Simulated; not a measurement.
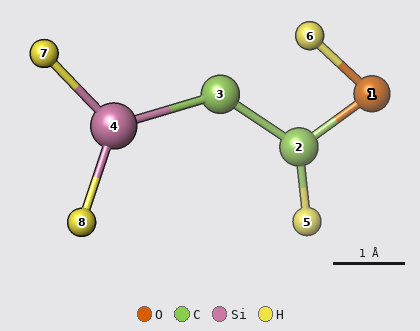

Fig. 1: The starting structure (ball-and-stick view, seen at a tilt; atoms are numbered from 1 in the order of the input). Bond lengths as drawn: C–C 1.40 Å, C–H 1.10 Å, C–O 1.28 Å, C–Si 1.72 Å, H–O 1.25 Å and H–Si 1.48 to 1.49 Å.

# Run report: C2H4OSi, molecular dynamics (part 1 of 3)

System: C2H4OSi.
Method: RKS B3LYP/def2-SVP.

It belongs to a series of runs on one base structure; here: dynamics from the highest image of the converged band. Figures and captions count atoms from 1; the log counts them from 0 in places.

Input file:
```yaml
crystal:
  periodic: [false, false, false]
  atoms:
    - { symbol: O, position_ang: [1.879896, 1.310771, -0.123744] }
    - { symbol: C, position_ang: [0.653106, 1.057045, -0.403425] }
    - { symbol: C, position_ang: [0.190698, 0.018641, 0.411815] }
    - { symbol: Si, position_ang: [-1.115277, -1.084143, 0.246973] }
    - { symbol: H, position_ang: [0.156353, 1.655744, -1.184657] }
    - { symbol: H, position_ang: [1.632263, 0.406396, 0.705756] }
    - { symbol: H, position_ang: [-1.330903, -2.157705, 1.245908] }
    - { symbol: H, position_ang: [-2.066128, -1.206746, -0.898624] }
basis:
  gaussian: { orbitals: def2-SVP }
hamiltonian:
  xc: b3lyp
md:
  timestep: 0.5
  n_steps: 200
  ensemble: nve
  temperature: 100.0
  initial_velocities: maxwell_boltzmann
  seed: 6066
```

Command:
```bash
dft run input.yaml --threads 1 --pin off --max-ram 2048MiB --backend cpu --events-out ev --progress --plain --runs-dir out
```

What the program printed:
```
Engine: dft, x86_64-unknown-linux-gnu
Functional definition: B3LYP
  parameter a0 = 0.2
  parameter ax = 0.72
  parameter ac = 0.81
  exchange = (1 - a0 - ax)*slater_x + ax*b88_x + a0*exact_x
  correlation = (1 - ac)*vwn_rpa_c + ac*lyp_c
868 factors; integrals over basis functions are off by at most 3.6e-4 eV
mean field evaluation 1: about -12045.8785 eV, gradient 5.7e1 eV
mean field evaluation 2: about -12001.3515 eV, gradient 1.3e2 eV
mean field evaluation 4: about -12053.2551 eV, gradient 2.2e1 eV
mean field evaluation 8: about -12054.3266 eV, gradient 1.6e-1 eV
mean field evaluation 16: about -12054.3380 eV, gradient 2.5e-5 eV
mean field -12054.33804080 eV, -442.9887522755 hartree, gradient 2.5e-5 eV, S^2 0.000000; 0 other end points of the search recorded, 0 dependent functions left out
the calculation of the forces begins
reference -12054.33825923 eV, -442.9887603027 hartree; 19, 19 occupied and 61, 61 virtual orbitals, 868 factors
md step     0: t =     0.00 fs  T =   100.0 K  F+E_penalty+E_count = -12054.33804080 eV  E_kin = 0.077556 eV  conserved = -12054.26048480 eV  (28 SCF iters)
these checks for a lower state are left out or cut short: starts, cluster_reference, orbital_swaps, neighbouring_geometries, increment
868 factors; integrals over basis functions are off by at most 3.7e-4 eV
mean field -12054.33601060 eV, -442.9886776671 hartree, gradient 7.8e-5 eV, S^2 0.000000; 0 other end points of the search recorded, 0 dependent functions left out
the calculation of the forces begins
reference -12054.33622923 eV, -442.9886857017 hartree; 19, 19 occupied and 61, 61 virtual orbitals, 868 factors
md step     1: t =     0.50 fs  T =    97.4 K  F+E_penalty+E_count = -12054.33601060 eV  E_kin = 0.075549 eV  conserved = -12054.26046138 eV  (30 SCF iters)
[... from here on the SCF iterations and repeated set-up lines of each step are left out, up to the last step ...]
md step     2: t =     1.00 fs  T =    90.1 K  F+E_penalty+E_count = -12054.33020166 eV  E_kin = 0.069853 eV  conserved = -12054.26034869 eV  (27 SCF iters)
md step     3: t =     1.50 fs  T =    80.3 K  F+E_penalty+E_count = -12054.32244627 eV  E_kin = 0.062268 eV  conserved = -12054.26017840 eV  (27 SCF iters)
md step     4: t =     2.00 fs  T =    71.5 K  F+E_penalty+E_count = -12054.31543734 eV  E_kin = 0.055424 eV  conserved = -12054.26001356 eV  (27 SCF iters)
md step     5: t =     2.50 fs  T =    66.8 K  F+E_penalty+E_count = -12054.31175314 eV  E_kin = 0.051832 eV  conserved = -12054.25992098 eV  (27 SCF iters)
md step     6: t =     3.00 fs  T =    68.2 K  F+E_penalty+E_count = -12054.31284206 eV  E_kin = 0.052908 eV  conserved = -12054.25993447 eV  (27 SCF iters)
md step     7: t =     3.50 fs  T =    75.4 K  F+E_penalty+E_count = -12054.31851854 eV  E_kin = 0.058486 eV  conserved = -12054.26003261 eV  (28 SCF iters)
md step     8: t =     4.00 fs  T =    86.6 K  F+E_penalty+E_count = -12054.32727854 eV  E_kin = 0.067125 eV  conserved = -12054.26015335 eV  (30 SCF iters)
md step     9: t =     4.50 fs  T =    99.3 K  F+E_penalty+E_count = -12054.33724525 eV  E_kin = 0.077017 eV  conserved = -12054.26022831 eV  (30 SCF iters)
md step    10: t =     5.00 fs  T =   112.2 K  F+E_penalty+E_count = -12054.34722454 eV  E_kin = 0.087009 eV  conserved = -12054.26021565 eV  (30 SCF iters)
md step    11: t =     5.50 fs  T =   125.4 K  F+E_penalty+E_count = -12054.35737713 eV  E_kin = 0.097265 eV  conserved = -12054.26011196 eV  (30 SCF iters)
md step    12: t =     6.00 fs  T =   141.0 K  F+E_penalty+E_count = -12054.36931179 eV  E_kin = 0.109366 eV  conserved = -12054.25994548 eV  (29 SCF iters)
md step    13: t =     6.50 fs  T =   162.4 K  F+E_penalty+E_count = -12054.38568496 eV  E_kin = 0.125922 eV  conserved = -12054.25976313 eV  (29 SCF iters)
md step    14: t =     7.00 fs  T =   193.2 K  F+E_penalty+E_count = -12054.40949831 eV  E_kin = 0.149875 eV  conserved = -12054.25962283 eV  (29 SCF iters)
md step    15: t =     7.50 fs  T =   236.8 K  F+E_penalty+E_count = -12054.44323281 eV  E_kin = 0.183643 eV  conserved = -12054.25959006 eV  (28 SCF iters)
md step    16: t =     8.00 fs  T =   294.2 K  F+E_penalty+E_count = -12054.48788194 eV  E_kin = 0.228147 eV  conserved = -12054.25973461 eV  (32 SCF iters)
md step    17: t =     8.50 fs  T =   363.4 K  F+E_penalty+E_count = -12054.54196083 eV  E_kin = 0.281849 eV  conserved = -12054.26011160 eV  (32 SCF iters)
md step    18: t =     9.00 fs  T =   438.5 K  F+E_penalty+E_count = -12054.60080086 eV  E_kin = 0.340093 eV  conserved = -12054.26070798 eV  (32 SCF iters)
md step    19: t =     9.50 fs  T =   510.0 K  F+E_penalty+E_count = -12054.65689830 eV  E_kin = 0.395537 eV  conserved = -12054.26136130 eV  (29 SCF iters)
md step    20: t =    10.00 fs  T =   568.2 K  F+E_penalty+E_count = -12054.70239381 eV  E_kin = 0.440667 eV  conserved = -12054.26172709 eV  (32 SCF iters)
md step    21: t =    10.50 fs  T =   609.2 K  F+E_penalty+E_count = -12054.73392604 eV  E_kin = 0.472478 eV  conserved = -12054.26144825 eV  (32 SCF iters)
md step    22: t =    11.00 fs  T =   640.3 K  F+E_penalty+E_count = -12054.75718066 eV  E_kin = 0.496597 eV  conserved = -12054.26058359 eV  (32 SCF iters)
md step    23: t =    11.50 fs  T =   677.5 K  F+E_penalty+E_count = -12054.78533114 eV  E_kin = 0.525479 eV  conserved = -12054.25985252 eV  (32 SCF iters)
md step    24: t =    12.00 fs  T =   733.3 K  F+E_penalty+E_count = -12054.82874893 eV  E_kin = 0.568695 eV  conserved = -12054.26005440 eV  (32 SCF iters)
md step    25: t =    12.50 fs  T =   803.5 K  F+E_penalty+E_count = -12054.88430347 eV  E_kin = 0.623180 eV  conserved = -12054.26112379 eV  (28 SCF iters)
md step    26: t =    13.00 fs  T =   869.5 K  F+E_penalty+E_count = -12054.93654172 eV  E_kin = 0.674342 eV  conserved = -12054.26219938 eV  (29 SCF iters)
md step    27: t =    13.50 fs  T =   911.8 K  F+E_penalty+E_count = -12054.96971715 eV  E_kin = 0.707125 eV  conserved = -12054.26259201 eV  (29 SCF iters)
md step    28: t =    14.00 fs  T =   922.6 K  F+E_penalty+E_count = -12054.97783598 eV  E_kin = 0.715567 eV  conserved = -12054.26226891 eV  (32 SCF iters)
md step    29: t =    14.50 fs  T =   907.8 K  F+E_penalty+E_count = -12054.96563719 eV  E_kin = 0.704066 eV  conserved = -12054.26157126 eV  (32 SCF iters)
md step    30: t =    15.00 fs  T =   880.7 K  F+E_penalty+E_count = -12054.94386047 eV  E_kin = 0.683032 eV  conserved = -12054.26082815 eV  (29 SCF iters)
md step    31: t =    15.50 fs  T =   856.2 K  F+E_penalty+E_count = -12054.92425116 eV  E_kin = 0.664025 eV  conserved = -12054.26022598 eV  (29 SCF iters)
md step    32: t =    16.00 fs  T =   846.6 K  F+E_penalty+E_count = -12054.91647449 eV  E_kin = 0.656622 eV  conserved = -12054.25985262 eV  (29 SCF iters)
md step    33: t =    16.50 fs  T =   859.7 K  F+E_penalty+E_count = -12054.92653167 eV  E_kin = 0.666766 eV  conserved = -12054.25976530 eV  (28 SCF iters)
md step    34: t =    17.00 fs  T =   897.1 K  F+E_penalty+E_count = -12054.95576281 eV  E_kin = 0.695743 eV  conserved = -12054.26001998 eV  (29 SCF iters)
md step    35: t =    17.50 fs  T =   953.3 K  F+E_penalty+E_count = -12055.00002376 eV  E_kin = 0.739371 eV  conserved = -12054.26065234 eV  (29 SCF iters)
md step    36: t =    18.00 fs  T =  1015.7 K  F+E_penalty+E_count = -12055.04935880 eV  E_kin = 0.787752 eV  conserved = -12054.26160641 eV  (29 SCF iters)
md step    37: t =    18.50 fs  T =  1065.9 K  F+E_penalty+E_count = -12055.08930572 eV  E_kin = 0.826697 eV  conserved = -12054.26260825 eV  (28 SCF iters)
md step    38: t =    19.00 fs  T =  1086.4 K  F+E_penalty+E_count = -12055.10562306 eV  E_kin = 0.842548 eV  conserved = -12054.26307526 eV  (27 SCF iters)
md step    39: t =    19.50 fs  T =  1071.4 K  F+E_penalty+E_count = -12055.09329921 eV  E_kin = 0.830960 eV  conserved = -12054.26233907 eV  (27 SCF iters)
md step    40: t =    20.00 fs  T =  1038.4 K  F+E_penalty+E_count = -12055.06577109 eV  E_kin = 0.805348 eV  conserved = -12054.26042286 eV  (27 SCF iters)
md step    41: t =    20.50 fs  T =  1024.2 K  F+E_penalty+E_count = -12055.05301329 eV  E_kin = 0.794316 eV  conserved = -12054.25869686 eV  (28 SCF iters)
md step    42: t =    21.00 fs  T =  1059.8 K  F+E_penalty+E_count = -12055.08079133 eV  E_kin = 0.821947 eV  conserved = -12054.25884459 eV  (29 SCF iters)
md step    43: t =    21.50 fs  T =  1142.6 K  F+E_penalty+E_count = -12055.14688927 eV  E_kin = 0.886124 eV  conserved = -12054.26076499 eV  (28 SCF iters)
md step    44: t =    22.00 fs  T =  1237.6 K  F+E_penalty+E_count = -12055.22251615 eV  E_kin = 0.959846 eV  conserved = -12054.26267003 eV  (28 SCF iters)
md step    45: t =    22.50 fs  T =  1307.9 K  F+E_penalty+E_count = -12055.27762355 eV  E_kin = 1.014388 eV  conserved = -12054.26323563 eV  (28 SCF iters)
md step    46: t =    23.00 fs  T =  1339.1 K  F+E_penalty+E_count = -12055.30111673 eV  E_kin = 1.038576 eV  conserved = -12054.26254115 eV  (28 SCF iters)
md step    47: t =    23.50 fs  T =  1340.9 K  F+E_penalty+E_count = -12055.30129424 eV  E_kin = 1.039941 eV  conserved = -12054.26135316 eV  (28 SCF iters)
md step    48: t =    24.00 fs  T =  1334.3 K  F+E_penalty+E_count = -12055.29513427 eV  E_kin = 1.034808 eV  conserved = -12054.26032658 eV  (27 SCF iters)
md step    49: t =    24.50 fs  T =  1338.9 K  F+E_penalty+E_count = -12055.29817033 eV  E_kin = 1.038412 eV  conserved = -12054.25975832 eV  (27 SCF iters)
md step    50: t =    25.00 fs  T =  1366.4 K  F+E_penalty+E_count = -12055.31939350 eV  E_kin = 1.059723 eV  conserved = -12054.25967084 eV  (28 SCF iters)
md step    51: t =    25.50 fs  T =  1418.9 K  F+E_penalty+E_count = -12055.36040892 eV  E_kin = 1.100438 eV  conserved = -12054.25997054 eV  (28 SCF iters)
md step    52: t =    26.00 fs  T =  1490.6 K  F+E_penalty+E_count = -12055.41661054 eV  E_kin = 1.156047 eV  conserved = -12054.26056371 eV  (27 SCF iters)
md step    53: t =    26.50 fs  T =  1569.5 K  F+E_penalty+E_count = -12055.47863910 eV  E_kin = 1.217255 eV  conserved = -12054.26138378 eV  (27 SCF iters)
md step    54: t =    27.00 fs  T =  1639.3 K  F+E_penalty+E_count = -12055.53368977 eV  E_kin = 1.271369 eV  conserved = -12054.26232127 eV  (27 SCF iters)
md step    55: t =    27.50 fs  T =  1682.1 K  F+E_penalty+E_count = -12055.56766083 eV  E_kin = 1.304566 eV  conserved = -12054.26309507 eV  (27 SCF iters)
md step    56: t =    28.00 fs  T =  1684.8 K  F+E_penalty+E_count = -12055.56987453 eV  E_kin = 1.306678 eV  conserved = -12054.26319673 eV  (27 SCF iters)
md step    57: t =    28.50 fs  T =  1648.6 K  F+E_penalty+E_count = -12055.54071850 eV  E_kin = 1.278554 eV  conserved = -12054.26216416 eV  (29 SCF iters)
md step    58: t =    29.00 fs  T =  1595.5 K  F+E_penalty+E_count = -12055.49765684 eV  E_kin = 1.237394 eV  conserved = -12054.26026293 eV  (29 SCF iters)
md step    59: t =    29.50 fs  T =  1561.7 K  F+E_penalty+E_count = -12055.47004156 eV  E_kin = 1.211222 eV  conserved = -12054.25881977 eV  (28 SCF iters)
md step    60: t =    30.00 fs  T =  1573.4 K  F+E_penalty+E_count = -12055.47941053 eV  E_kin = 1.220290 eV  conserved = -12054.25912032 eV  (29 SCF iters)
md step    61: t =    30.50 fs  T =  1625.3 K  F+E_penalty+E_count = -12055.52137716 eV  E_kin = 1.260506 eV  conserved = -12054.26087084 eV  (29 SCF iters)
md step    62: t =    31.00 fs  T =  1685.4 K  F+E_penalty+E_count = -12055.56969247 eV  E_kin = 1.307105 eV  conserved = -12054.26258717 eV  (30 SCF iters)
md step    63: t =    31.50 fs  T =  1720.3 K  F+E_penalty+E_count = -12055.59742294 eV  E_kin = 1.334174 eV  conserved = -12054.26324905 eV  (30 SCF iters)
md step    64: t =    32.00 fs  T =  1714.7 K  F+E_penalty+E_count = -12055.59270667 eV  E_kin = 1.329832 eV  conserved = -12054.26287505 eV  (30 SCF iters)
md step    65: t =    32.50 fs  T =  1673.4 K  F+E_penalty+E_count = -12055.55976341 eV  E_kin = 1.297806 eV  conserved = -12054.26195722 eV  (30 SCF iters)
md step    66: t =    33.00 fs  T =  1613.2 K  F+E_penalty+E_count = -12055.51205430 eV  E_kin = 1.251124 eV  conserved = -12054.26093040 eV  (30 SCF iters)
md step    67: t =    33.50 fs  T =  1554.2 K  F+E_penalty+E_count = -12055.46546101 eV  E_kin = 1.205406 eV  conserved = -12054.26005456 eV  (30 SCF iters)
md step    68: t =    34.00 fs  T =  1514.1 K  F+E_penalty+E_count = -12055.43380253 eV  E_kin = 1.174306 eV  conserved = -12054.25949650 eV  (30 SCF iters)
md step    69: t =    34.50 fs  T =  1504.1 K  F+E_penalty+E_count = -12055.42587677 eV  E_kin = 1.166488 eV  conserved = -12054.25938867 eV  (30 SCF iters)
md step    70: t =    35.00 fs  T =  1525.9 K  F+E_penalty+E_count = -12055.44326775 eV  E_kin = 1.183459 eV  conserved = -12054.25980833 eV  (30 SCF iters)
md step    71: t =    35.50 fs  T =  1571.1 K  F+E_penalty+E_count = -12055.47919979 eV  E_kin = 1.218478 eV  conserved = -12054.26072173 eV  (30 SCF iters)
md step    72: t =    36.00 fs  T =  1621.2 K  F+E_penalty+E_count = -12055.51925083 eV  E_kin = 1.257313 eV  conserved = -12054.26193796 eV  (30 SCF iters)
md step    73: t =    36.50 fs  T =  1652.4 K  F+E_penalty+E_count = -12055.54463105 eV  E_kin = 1.281562 eV  conserved = -12054.26306932 eV  (30 SCF iters)
md step    74: t =    37.00 fs  T =  1643.9 K  F+E_penalty+E_count = -12055.53848612 eV  E_kin = 1.274946 eV  conserved = -12054.26354050 eV  (30 SCF iters)
md step    75: t =    37.50 fs  T =  1588.4 K  F+E_penalty+E_count = -12055.49470454 eV  E_kin = 1.231885 eV  conserved = -12054.26281962 eV  (30 SCF iters)
md step    76: t =    38.00 fs  T =  1501.1 K  F+E_penalty+E_count = -12055.42523968 eV  E_kin = 1.164214 eV  conserved = -12054.26102561 eV  (29 SCF iters)
md step    77: t =    38.50 fs  T =  1415.6 K  F+E_penalty+E_count = -12055.35725419 eV  E_kin = 1.097899 eV  conserved = -12054.25935548 eV  (29 SCF iters)
md step    78: t =    39.00 fs  T =  1361.7 K  F+E_penalty+E_count = -12055.31528678 eV  E_kin = 1.056071 eV  conserved = -12054.25921626 eV  (29 SCF iters)
md step    79: t =    39.50 fs  T =  1342.1 K  F+E_penalty+E_count = -12055.30148924 eV  E_kin = 1.040879 eV  conserved = -12054.26061025 eV  (30 SCF iters)
md step    80: t =    40.00 fs  T =  1332.4 K  F+E_penalty+E_count = -12055.29554778 eV  E_kin = 1.033377 eV  conserved = -12054.26217057 eV  (30 SCF iters)
md step    81: t =    40.50 fs  T =  1303.6 K  F+E_penalty+E_count = -12055.27379615 eV  E_kin = 1.011008 eV  conserved = -12054.26278829 eV  (31 SCF iters)
md step    82: t =    41.00 fs  T =  1242.1 K  F+E_penalty+E_count = -12055.22573521 eV  E_kin = 0.963319 eV  conserved = -12054.26241639 eV  (31 SCF iters)
md step    83: t =    41.50 fs  T =  1153.0 K  F+E_penalty+E_count = -12055.15583569 eV  E_kin = 0.894257 eV  conserved = -12054.26157875 eV  (31 SCF iters)
md step    84: t =    42.00 fs  T =  1051.6 K  F+E_penalty+E_count = -12055.07636227 eV  E_kin = 0.815614 eV  conserved = -12054.26074843 eV  (30 SCF iters)
md step    85: t =    42.50 fs  T =   954.2 K  F+E_penalty+E_count = -12055.00016538 eV  E_kin = 0.740019 eV  conserved = -12054.26014646 eV  (32 SCF iters)
md step    86: t =    43.00 fs  T =   873.1 K  F+E_penalty+E_count = -12054.93692086 eV  E_kin = 0.677108 eV  conserved = -12054.25981289 eV  (31 SCF iters)
md step    87: t =    43.50 fs  T =   815.4 K  F+E_penalty+E_count = -12054.89214145 eV  E_kin = 0.632413 eV  conserved = -12054.25972808 eV  (30 SCF iters)
md step    88: t =    44.00 fs  T =   783.1 K  F+E_penalty+E_count = -12054.86723973 eV  E_kin = 0.607341 eV  conserved = -12054.25989849 eV  (31 SCF iters)
md step    89: t =    44.50 fs  T =   772.4 K  F+E_penalty+E_count = -12054.85939552 eV  E_kin = 0.599027 eV  conserved = -12054.26036868 eV  (31 SCF iters)
md step    90: t =    45.00 fs  T =   773.5 K  F+E_penalty+E_count = -12054.86106996 eV  E_kin = 0.599930 eV  conserved = -12054.26113967 eV  (31 SCF iters)
```

The B3LYP/def2-SVP dynamics run behind this (8 atoms in its input) needed 17 min on one thread of Intel Xeon at 2.5 GHz (Skylake/Cascade Lake), with a peak memory of 0.16 GiB. The host was shared, so the time is rough. The program was a development build.
